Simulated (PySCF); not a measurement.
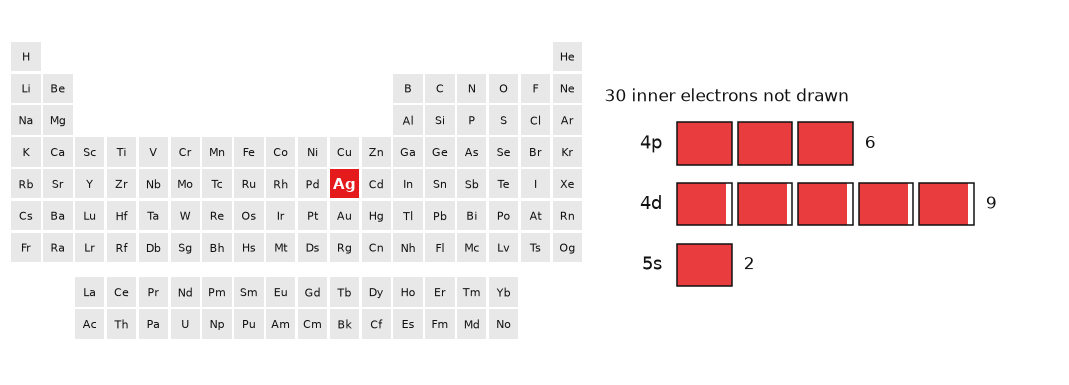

Fig. 1: Left, the place of silver in the periodic table; right, the outer shells of the nominal configuration: a box for each of the 2l + 1 orbitals, shaded by the share of the shell that is filled, with the electron count at the right.

## Atomic calculation, with input and output: Ag

Ag, configuration 1s2 2s2 2p6 3s2 3p6 3d10 4s2 4p6 4d9 5s2, multiplicity 2. Computed at this level: unrestricted wB97M-V, aug-cc-pVTZ-PP plus 1 even-tempered diffuse shell per l with ECP28, scalar-relativistic core potential (PySCF).

### The input
```python
from pyscf import gto, scf, dft, mp, cc
import basis_set_exchange as bse
txt = bse.get_basis("aug-cc-pVTZ-PP", elements=["Ag"], fmt="nwchem", header=False, augment_diffuse=1)
cut = txt.index("\nECP")
mol = gto.M(atom="Ag 0 0 0", charge=0, spin=1, symmetry="D2h",
            basis=gto.basis.parse(txt[:cut]),
            ecp={"Ag": gto.basis.parse_ecp(txt[cut:])})
mf = dft.UKS(mol, xc="WB97M_V")
mf.irrep_nelec = {'Ag': (4, 3), 'B1g': (1, 1), 'B2g': (1, 1), 'B3g': (1, 1), 'B1u': (1, 1), 'B2u': (1, 1), 'B3u': (1, 1)}
mf.kernel()
```

The script is an equivalent of what the driver set up; the driver started from orbitals of its own, so the log can be shorter than this script's would be, and it computed the properties (radii, ⟨L²⟩, response) afterwards. It held the occupations shell by shell, which the script's counts by irreducible representation don't always enforce.

The run was one of a batch that the task file lists, launched with:
```bash
OMP_NUM_THREADS=1 python <driver script> TASK.json OUT
```

### Log (extracts)
```
damping factor = 0
level_shift factor = 0
DIIS = <class 'pyscf.scf.diis.CDIIS'>
diis_start_cycle = 1
diis_space = 10
diis_damp = 0
SCF conv_tol = 1e-09
SCF conv_tol_grad = None
number electrons alpha = 10  beta = 9
XC functionals = WB97M_V
    N. Mardirossian and M. Head-Gordon.,  J. Chem. Phys. 144, 214110 (2016)
NLC functional = WB97M_V
cycle= 1 E= -146.702858508711  delta_E= -0.0106  |g|= 0.0333  |ddm|= 0.157
cycle= 2 E= -146.703493677286  delta_E= -0.000635  |g|= 0.0147  |ddm|= 0.0452
cycle= 3 E= -146.703580074869  delta_E= -8.64e-05  |g|= 0.00752  |ddm|= 0.0112
cycle= 4 E= -146.703602739696  delta_E= -2.27e-05  |g|= 0.000785  |ddm|= 0.00778
cycle= 5 E= -146.703603804851  delta_E= -1.07e-06  |g|= 6.55e-05  |ddm|= 0.00213
cycle= 6 E= -146.70360381188  delta_E= -7.03e-09  |g|= 5.14e-06  |ddm|= 0.000259
cycle= 7 E= -146.703603811952  delta_E= -7.22e-11  |g|= 8.98e-07  |ddm|= 5.01e-05
converged SCF energy = -146.703603811952  <S^2> = 0.75106247  2S+1 = 2.0010622
```

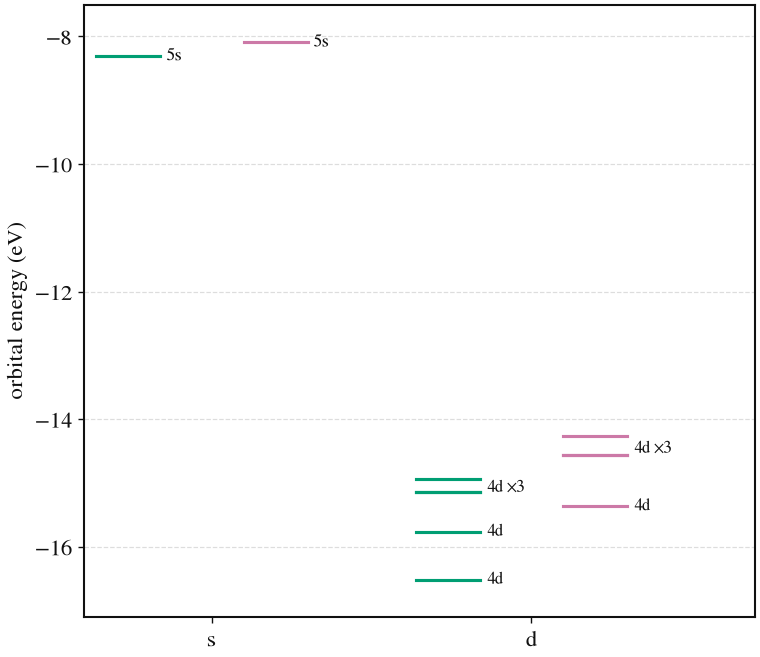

Fig. 2: Orbital energies of the mean field, from the top down to −16.5 eV, by angular momentum, α spin at the left of each column and β at the right; ×n counts the orbitals under one label. The highest filled orbital is 5s β at −8.10 eV, the lowest empty one d β at −4.92 eV.

### Results in brief

```tsv
quantity	value
outcome	converged
total energy (valence electrons, under a core potential)	−146.703604 hartree
⟨S²⟩	0.751
⟨L²⟩	6.01
SCF iterations	7
hardware	1 CPU thread, shared host
CPU time	6.5 s (integrals apart)
```

### Remarks

This is not the ground configuration of the species.
